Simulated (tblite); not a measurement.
Geometry relaxation of C7H14Si

System: C7H14Si.
Method: GFN2-xTB geometry optimisation, gas phase (tblite 0.8.0).

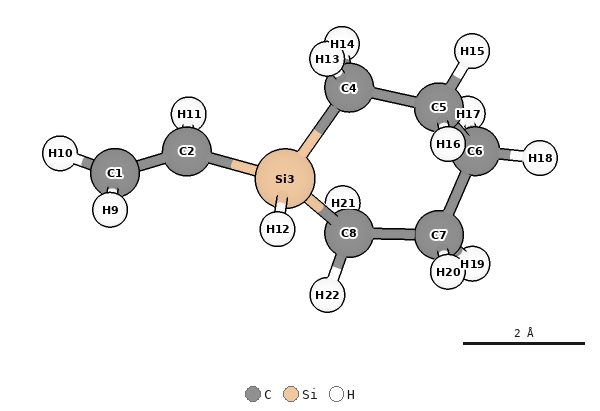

The input geometry (ball-and-stick view, seen at a tilt; atoms are numbered from 1 in the order of the input). Bond lengths as drawn: C–C 1.35 to 1.54 Å, C–H 1.08 to 1.10 Å, C–Si 1.82 to 1.90 Å and H–Si 1.49 Å.

Key numbers:

- outcome: converged
- total energy: −647.9611 eV
- hardware: 1 CPU thread, shared host
- wall time: 0.62 s
- peak memory: 0.18 GiB

Input:
```
{"job": {"xc": "GFN2-xTB", "basis": "xTB", "kind": "relax"}, "charge": 0, "multiplicity": 1}
C      3.707200     0.178300    -0.338900
C      2.553700     0.008700     0.331700
Si     0.872400     0.113800    -0.351100
C     -0.196600     1.411100     0.531700
C     -1.698600     1.233400     0.279200
C     -2.234800    -0.168400     0.602300
C     -1.637100    -1.271600    -0.285800
C     -0.121300    -1.467500    -0.090100
H      3.720500     0.412600    -1.398200
H      4.655100     0.092600     0.166400
H      2.592500    -0.230500     1.399300
H      0.905000     0.435100    -1.801900
H      0.116800     2.409200     0.249600
H     -0.009200     1.314200     1.614900
H     -2.247200     1.980500     0.875100
H     -1.920600     1.465200    -0.766800
H     -2.040000    -0.393000     1.664300
H     -3.319800    -0.169900     0.472300
H     -2.144900    -2.216800    -0.045900
H     -1.853000    -1.048500    -1.327600
H      0.058200    -1.830300     0.926500
H      0.231400    -2.238700    -0.785000
```

The first line tells a small driver script what to run in tblite; the rest is the geometry in Å.

Command:
```bash
OMP_NUM_THREADS=1 python <driver script> task.json out
```

Output:
```
step      E/eV     max force
  0    -647.82450    2.154
  1    -647.89077    1.391
  2    -647.91344    0.441
  3    -647.92373    0.354
  4    -647.93842    0.224
  5    -647.94214    0.189
  6    -647.94537    0.108
  7    -647.94734    0.127
  8    -647.94918    0.113
  9    -647.95035    0.090
 10    -647.95126    0.087
 11    -647.95206    0.086
 12    -647.95294    0.091
 13    -647.95388    0.067
 14    -647.95484    0.059
 15    -647.95573    0.076
 16    -647.95660    0.094
 17    -647.95753    0.091
 18    -647.95855    0.078
 19    -647.95945    0.049
 20    -647.95998    0.039
 21    -647.95998    0.039
 22    -647.96013    0.026
 23    -647.96032    0.025
 24    -647.96037    0.026
 25    -647.96044    0.023
 26    -647.96049    0.019
 27    -647.96055    0.026
 28    -647.96059    0.023
 29    -647.96063    0.013
 30    -647.96068    0.020
 31    -647.96073    0.030
 32    -647.96079    0.030
 33    -647.96084    0.019
 34    -647.96088    0.014
 35    -647.96091    0.017
 36    -647.96094    0.019
 37    -647.96096    0.013
 38    -647.96098    0.009
 39    -647.96099    0.009
 40    -647.96101    0.009
 41    -647.96102    0.009
 42    -647.96104    0.009
 43    -647.96105    0.010
 44    -647.96106    0.007
 45    -647.96106    0.006
 46    -647.96107    0.005
 47    -647.96107    0.006
 48    -647.96108    0.005
 49    -647.96108    0.004
```

Trajectory as extended XYZ (Å, eV, eV/Å), 10 of the 12 frames kept, from step=0 to step=49:
```
22
Properties=species:S:1:pos:R:3:forces:R:3 step=0 energy=-647.82450
C     3.7072    0.1783   -0.3389   -1.0680  -0.1240   0.5890
C     2.5537    0.0087    0.3317    2.1390  -0.0420   0.2480
Si    0.8724    0.1138   -0.3511   -1.5590   0.4560  -1.2220
C    -0.1966    1.4111    0.5317   -0.0650  -0.2820   0.5450
C    -1.6986    1.2334    0.2792   -0.0280   0.1510  -0.0440
C    -2.2348   -0.1684    0.6023    0.3880   0.0370   0.1370
C    -1.6371   -1.2716   -0.2858    0.1870  -0.0550   0.4230
C    -0.1213   -1.4675   -0.0901   -0.3240  -0.3310  -0.0450
H     3.7205    0.4126   -1.3982   -0.0070  -0.0720   0.3250
H     4.6551    0.0926    0.1664    0.0940   0.0190  -0.1260
H     2.5925   -0.2305    1.3993    0.2650   0.0870  -0.2830
H     0.9050    0.4351   -1.8019    0.0420  -0.0400   0.1380
H     0.1168    2.4092    0.2496   -0.0840   0.2270  -0.0020
H    -0.0092    1.3142    1.6149   -0.1270   0.1300  -0.2520
H    -2.2472    1.9805    0.8751    0.0800  -0.2320  -0.0290
H    -1.9206    1.4652   -0.7668    0.0910  -0.1020  -0.0190
H    -2.0400   -0.3930    1.6643    0.0510   0.0130  -0.3060
H    -3.3198   -0.1699    0.4723    0.0150   0.0330  -0.0310
H    -2.1449   -2.2168   -0.0459    0.0580   0.1350  -0.0400
H    -1.8530   -1.0485   -1.3276    0.0620   0.1050  -0.1200
H     0.0582   -1.8303    0.9265   -0.0740  -0.1070  -0.1040
H     0.2314   -2.2387   -0.7850   -0.1360  -0.0040   0.2160
22
Properties=species:S:1:pos:R:3:forces:R:3 step=4 energy=-647.93842
C     3.7007    0.1764   -0.3214   -0.1460  -0.0130   0.0370
C     2.5630    0.0058    0.3352    0.1300  -0.0320   0.1790
Si    0.8310    0.1280   -0.3906    0.0280  -0.0310   0.0510
C    -0.2046    1.4140    0.5446    0.0710  -0.0550   0.0220
C    -1.6966    1.2363    0.2777   -0.0190   0.0030  -0.0310
C    -2.2202   -0.1636    0.6015    0.0480  -0.0440   0.0240
C    -1.6348   -1.2714   -0.2766    0.0120  -0.0090   0.0110
C    -0.1346   -1.4783   -0.0905    0.0820   0.0230  -0.0220
H     3.7164    0.4073   -1.3738   -0.0200   0.0040   0.0000
H     4.6668    0.0945    0.1534    0.0000  -0.0050   0.0040
H     2.6219   -0.2281    1.3980    0.0260   0.0380  -0.1470
H     0.9067    0.4389   -1.8191   -0.0180   0.0400  -0.1610
H     0.1037    2.4168    0.2569   -0.0730   0.1370   0.0460
H    -0.0173    1.3221    1.6167   -0.0480   0.0290   0.0050
H    -2.2478    1.9665    0.8771   -0.0740  -0.0220   0.0140
H    -1.9109    1.4567   -0.7706    0.0520  -0.0220  -0.0340
H    -2.0293   -0.3929    1.6524    0.1100   0.0070   0.0140
H    -3.3064   -0.1668    0.4707    0.0070   0.0320  -0.0120
H    -2.1466   -2.2099   -0.0458   -0.0820   0.0060   0.0160
H    -1.8439   -1.0414   -1.3222    0.0240   0.0570  -0.0600
H     0.0535   -1.8405    0.9213   -0.0200  -0.0310   0.0190
H     0.2189   -2.2510   -0.7729   -0.0910  -0.1110   0.0250
22
Properties=species:S:1:pos:R:3:forces:R:3 step=8 energy=-647.94918
C     3.6957    0.1755   -0.3169    0.0410   0.0050  -0.0310
C     2.5637    0.0041    0.3440   -0.0180   0.0170  -0.0570
Si    0.8344    0.1285   -0.3969   -0.0070   0.0080  -0.0130
C    -0.2016    1.4177    0.5463   -0.0280   0.0400  -0.0160
C    -1.6947    1.2355    0.2752    0.0250  -0.0120  -0.0040
C    -2.2117   -0.1654    0.6026    0.0170   0.0180  -0.0080
C    -1.6326   -1.2720   -0.2782   -0.0030   0.0200  -0.0190
C    -0.1310   -1.4828   -0.0920   -0.0340  -0.0330  -0.0050
H     3.7095    0.4067   -1.3679   -0.0320   0.0140  -0.0560
H     4.6664    0.0944    0.1498   -0.0140  -0.0050   0.0220
H     2.6343   -0.2267    1.3979   -0.0310  -0.0230   0.1060
H     0.9036    0.4444   -1.8399   -0.0170  -0.0190   0.1040
H     0.0875    2.4329    0.2687   -0.0150  -0.0070   0.0310
H    -0.0260    1.3277    1.6205    0.0050  -0.0100  -0.0110
H    -2.2582    1.9579    0.8766    0.0050  -0.0200  -0.0610
H    -1.9002    1.4510   -0.7765    0.0110  -0.0080   0.0070
H    -2.0081   -0.3919    1.6524    0.0460   0.0030  -0.0120
H    -3.2987   -0.1624    0.4708    0.0290  -0.0150   0.0520
H    -2.1581   -2.2049   -0.0452    0.0070   0.0360  -0.0440
H    -1.8368   -1.0320   -1.3250    0.0120   0.0010   0.0130
H     0.0498   -1.8466    0.9219    0.0060   0.0240   0.0010
H     0.2021   -2.2723   -0.7662   -0.0060  -0.0330   0.0020
22
Properties=species:S:1:pos:R:3:forces:R:3 step=17 energy=-647.95753
C     3.6837    0.1761   -0.3187    0.0080   0.0000  -0.0160
C     2.5567    0.0038    0.3500    0.0150   0.0010   0.0030
Si    0.8276    0.1243   -0.3808   -0.0150   0.0150  -0.0420
C    -0.2035    1.4251    0.5514   -0.0190  -0.0050  -0.0090
C    -1.6908    1.2356    0.2605    0.0060  -0.0190   0.0170
C    -2.1916   -0.1659    0.6056   -0.0130   0.0110   0.0050
C    -1.6303   -1.2672   -0.2918   -0.0190   0.0220   0.0120
C    -0.1338   -1.4929   -0.0925   -0.0250   0.0040   0.0120
H     3.6866    0.4077   -1.3691   -0.0220   0.0150  -0.0740
H     4.6568    0.0953    0.1400    0.0230  -0.0030   0.0360
H     2.6288   -0.2263    1.4045    0.0040  -0.0220   0.0880
H     0.8889    0.4428   -1.8153   -0.0010   0.0090  -0.0440
H     0.0819    2.4445    0.2864    0.0320  -0.0360  -0.0010
H    -0.0330    1.3238    1.6257   -0.0430   0.0220  -0.0010
H    -2.2691    1.9617    0.8420    0.0060  -0.0060  -0.0380
H    -1.8833    1.4337   -0.7980    0.0150  -0.0150   0.0430
H    -1.9452   -0.3896    1.6472    0.0170   0.0030  -0.0170
H    -3.2818   -0.1718    0.5175   -0.0010  -0.0090   0.0170
H    -2.1709   -2.1952   -0.0780    0.0120   0.0120  -0.0230
H    -1.8234   -1.0092   -1.3368    0.0110   0.0020   0.0280
H     0.0412   -1.8424    0.9271   -0.0340  -0.0270   0.0100
H     0.1942   -2.2947   -0.7548    0.0420   0.0270  -0.0060
22
Properties=species:S:1:pos:R:3:forces:R:3 step=22 energy=-647.96013
C     3.6786    0.1763   -0.3204    0.0080  -0.0020   0.0010
C     2.5551    0.0026    0.3552   -0.0010   0.0010   0.0010
Si    0.8255    0.1241   -0.3793    0.0050  -0.0120   0.0160
C    -0.2054    1.4241    0.5544    0.0020  -0.0090  -0.0090
C    -1.6909    1.2351    0.2567    0.0090  -0.0120  -0.0030
C    -2.1878   -0.1664    0.6090    0.0080   0.0040   0.0020
C    -1.6316   -1.2648   -0.2961    0.0090   0.0160   0.0120
C    -0.1363   -1.4937   -0.0888   -0.0020   0.0100  -0.0050
H     3.6754    0.4082   -1.3728   -0.0170  -0.0030   0.0030
H     4.6536    0.0966    0.1365    0.0050   0.0020   0.0040
H     2.6282   -0.2278    1.4124    0.0100   0.0000  -0.0110
H     0.8833    0.4441   -1.8159    0.0010  -0.0020  -0.0020
H     0.0908    2.4398    0.2886   -0.0050  -0.0090   0.0000
H    -0.0434    1.3253    1.6303   -0.0200   0.0100  -0.0110
H    -2.2726    1.9684    0.8249    0.0010  -0.0220  -0.0090
H    -1.8756    1.4238   -0.8038    0.0010  -0.0090   0.0050
H    -1.9184   -0.3886    1.6450   -0.0190  -0.0030  -0.0020
H    -3.2794   -0.1775    0.5398    0.0150   0.0020   0.0110
H    -2.1743   -2.1942   -0.0942    0.0050   0.0240  -0.0070
H    -1.8176   -0.9978   -1.3398    0.0020   0.0030   0.0220
H     0.0299   -1.8469    0.9318   -0.0180  -0.0040  -0.0190
H     0.2024   -2.2913   -0.7514    0.0020   0.0140   0.0020
22
Properties=species:S:1:pos:R:3:forces:R:3 step=26 energy=-647.96049
C     3.6794    0.1761   -0.3203    0.0030   0.0020  -0.0040
C     2.5560    0.0026    0.3551    0.0010  -0.0060   0.0180
Si    0.8268    0.1235   -0.3787    0.0000   0.0000   0.0150
C    -0.2052    1.4231    0.5533    0.0000   0.0020   0.0040
C    -1.6899    1.2336    0.2560   -0.0060  -0.0010  -0.0010
C    -2.1868   -0.1661    0.6099   -0.0040  -0.0040   0.0070
C    -1.6306   -1.2628   -0.2952   -0.0040  -0.0020  -0.0040
C    -0.1362   -1.4925   -0.0893    0.0040  -0.0020   0.0020
H     3.6728    0.4077   -1.3725    0.0020   0.0000  -0.0060
H     4.6544    0.0971    0.1368    0.0040   0.0030  -0.0050
H     2.6301   -0.2280    1.4119    0.0050  -0.0010   0.0000
H     0.8836    0.4433   -1.8151    0.0030  -0.0010  -0.0080
H     0.0901    2.4387    0.2879    0.0020   0.0050  -0.0090
H    -0.0467    1.3267    1.6295   -0.0020   0.0000   0.0040
H    -2.2726    1.9653    0.8238   -0.0010   0.0060   0.0000
H    -1.8754    1.4219   -0.8041    0.0000  -0.0100  -0.0070
H    -1.9209   -0.3892    1.6463    0.0040   0.0010   0.0080
H    -3.2779   -0.1771    0.5412   -0.0060   0.0020  -0.0020
H    -2.1740   -2.1911   -0.0947   -0.0030  -0.0080   0.0020
H    -1.8174   -0.9960   -1.3378   -0.0010   0.0170  -0.0090
H     0.0272   -1.8481    0.9301    0.0010  -0.0060   0.0060
H     0.2028   -2.2893   -0.7522    0.0000   0.0020  -0.0100
22
Properties=species:S:1:pos:R:3:forces:R:3 step=31 energy=-647.96073
C     3.6800    0.1762   -0.3207    0.0020  -0.0010   0.0010
C     2.5584    0.0015    0.3577   -0.0030   0.0030  -0.0080
Si    0.8281    0.1231   -0.3750    0.0020   0.0030  -0.0160
C    -0.2060    1.4238    0.5534    0.0000  -0.0020  -0.0020
C    -1.6906    1.2323    0.2554    0.0020   0.0030   0.0020
C    -2.1873   -0.1669    0.6123   -0.0010   0.0050  -0.0020
C    -1.6311   -1.2617   -0.2953   -0.0010   0.0010   0.0040
C    -0.1365   -1.4927   -0.0892   -0.0040   0.0020  -0.0010
H     3.6713    0.4071   -1.3733   -0.0020   0.0000   0.0050
H     4.6563    0.0987    0.1343   -0.0010   0.0010  -0.0070
H     2.6343   -0.2289    1.4142    0.0070  -0.0010   0.0060
H     0.8855    0.4416   -1.8140    0.0040  -0.0060   0.0290
H     0.0896    2.4387    0.2844   -0.0060  -0.0050   0.0040
H    -0.0500    1.3290    1.6301    0.0060   0.0100   0.0000
H    -2.2732    1.9652    0.8218   -0.0040   0.0070  -0.0100
H    -1.8756    1.4159   -0.8058   -0.0010   0.0000   0.0040
H    -1.9216   -0.3892    1.6491    0.0020   0.0000  -0.0050
H    -3.2785   -0.1766    0.5423   -0.0010  -0.0050   0.0050
H    -2.1744   -2.1906   -0.0961   -0.0020   0.0010  -0.0140
H    -1.8176   -0.9890   -1.3370    0.0010  -0.0070   0.0090
H     0.0254   -1.8517    0.9294    0.0040  -0.0070  -0.0060
H     0.2029   -2.2863   -0.7560   -0.0050  -0.0010   0.0020
22
Properties=species:S:1:pos:R:3:forces:R:3 step=40 energy=-647.96101
C     3.6805    0.1765   -0.3216   -0.0030   0.0000   0.0010
C     2.5615    0.0010    0.3611   -0.0060   0.0000   0.0010
Si    0.8294    0.1216   -0.3683    0.0000   0.0020  -0.0090
C    -0.2076    1.4247    0.5541    0.0040   0.0000  -0.0010
C    -1.6919    1.2315    0.2547    0.0030   0.0030   0.0010
C    -2.1881   -0.1671    0.6149    0.0010   0.0020  -0.0030
C    -1.6321   -1.2602   -0.2949    0.0000  -0.0020   0.0000
C    -0.1378   -1.4940   -0.0891    0.0010   0.0010  -0.0010
H     3.6670    0.4070   -1.3741    0.0000   0.0010   0.0020
H     4.6588    0.1003    0.1293   -0.0020   0.0000  -0.0050
H     2.6420   -0.2294    1.4172    0.0020   0.0010   0.0030
H     0.8914    0.4388   -1.8064    0.0020   0.0000   0.0080
H     0.0868    2.4386    0.2808    0.0000   0.0000  -0.0020
H    -0.0508    1.3364    1.6313   -0.0060   0.0020   0.0010
H    -2.2759    1.9682    0.8148   -0.0030  -0.0020   0.0040
H    -1.8750    1.4104   -0.8076    0.0030  -0.0010   0.0010
H    -1.9203   -0.3891    1.6512    0.0060   0.0010  -0.0060
H    -3.2795   -0.1785    0.5476    0.0010   0.0000   0.0010
H    -2.1768   -2.1896   -0.1029   -0.0030  -0.0020   0.0040
H    -1.8170   -0.9836   -1.3358    0.0030   0.0000   0.0010
H     0.0253   -1.8600    0.9267   -0.0050  -0.0030  -0.0010
H     0.1996   -2.2841   -0.7609    0.0010  -0.0020   0.0000
22
Properties=species:S:1:pos:R:3:forces:R:3 step=44 energy=-647.96106
C     3.6796    0.1767   -0.3217   -0.0020  -0.0010   0.0000
C     2.5613    0.0011    0.3622    0.0010  -0.0010   0.0020
Si    0.8291    0.1211   -0.3670    0.0010  -0.0010   0.0070
C    -0.2076    1.4254    0.5544   -0.0020  -0.0010   0.0000
C    -1.6917    1.2318    0.2545   -0.0020  -0.0010  -0.0020
C    -2.1875   -0.1669    0.6145    0.0010  -0.0010   0.0020
C    -1.6323   -1.2604   -0.2953    0.0010   0.0000  -0.0010
C    -0.1382   -1.4950   -0.0894    0.0000   0.0000   0.0000
H     3.6653    0.4075   -1.3742   -0.0020   0.0000   0.0010
H     4.6585    0.1000    0.1277   -0.0020   0.0010  -0.0020
H     2.6437   -0.2290    1.4184   -0.0020   0.0000  -0.0010
H     0.8936    0.4390   -1.8043   -0.0010   0.0010  -0.0020
H     0.0865    2.4390    0.2795    0.0030  -0.0020   0.0010
H    -0.0522    1.3388    1.6319    0.0010   0.0020  -0.0010
H    -2.2770    1.9678    0.8142    0.0020   0.0000   0.0010
H    -1.8735    1.4104   -0.8080   -0.0030   0.0010  -0.0030
H    -1.9179   -0.3889    1.6502    0.0070  -0.0010   0.0020
H    -3.2790   -0.1789    0.5496    0.0010   0.0030  -0.0040
H    -2.1781   -2.1892   -0.1028    0.0010   0.0010  -0.0010
H    -1.8158   -0.9834   -1.3362   -0.0040  -0.0020  -0.0010
H     0.0240   -1.8627    0.9260   -0.0010   0.0000  -0.0010
H     0.1988   -2.2847   -0.7620    0.0020   0.0020   0.0010
22
Properties=species:S:1:pos:R:3:forces:R:3 step=49 energy=-647.96108
C     3.6787    0.1767   -0.3218    0.0000   0.0000   0.0010
C     2.5612    0.0010    0.3633   -0.0010  -0.0010   0.0010
Si    0.8289    0.1207   -0.3654    0.0010   0.0010  -0.0030
C    -0.2079    1.4256    0.5546    0.0040   0.0000   0.0000
C    -1.6917    1.2318    0.2539    0.0030   0.0020   0.0010
C    -2.1866   -0.1670    0.6145    0.0010   0.0010  -0.0020
C    -1.6324   -1.2604   -0.2957    0.0000  -0.0010  -0.0010
C    -0.1384   -1.4955   -0.0895    0.0020   0.0000   0.0000
H     3.6634    0.4076   -1.3741   -0.0040  -0.0010   0.0000
H     4.6581    0.1003    0.1264    0.0010   0.0010   0.0010
H     2.6441   -0.2289    1.4194    0.0000  -0.0010   0.0010
H     0.8943    0.4392   -1.8028   -0.0020  -0.0010   0.0030
H     0.0871    2.4387    0.2788    0.0010   0.0010  -0.0010
H    -0.0529    1.3405    1.6321    0.0000  -0.0010   0.0000
H    -2.2770    1.9675    0.8140   -0.0010   0.0010  -0.0010
H    -1.8735    1.4104   -0.8086   -0.0020   0.0000   0.0010
H    -1.9150   -0.3888    1.6498   -0.0020   0.0010  -0.0020
H    -3.2781   -0.1785    0.5499    0.0000  -0.0020   0.0030
H    -2.1785   -2.1890   -0.1032    0.0000  -0.0030   0.0000
H    -1.8164   -0.9837   -1.3366   -0.0010   0.0000  -0.0010
H     0.0231   -1.8643    0.9256    0.0000   0.0010   0.0010
H     0.1992   -2.2846   -0.7625    0.0010   0.0000  -0.0010
```

Hardware used: one thread of Arm Neoverse N1. The machine was shared with other jobs.
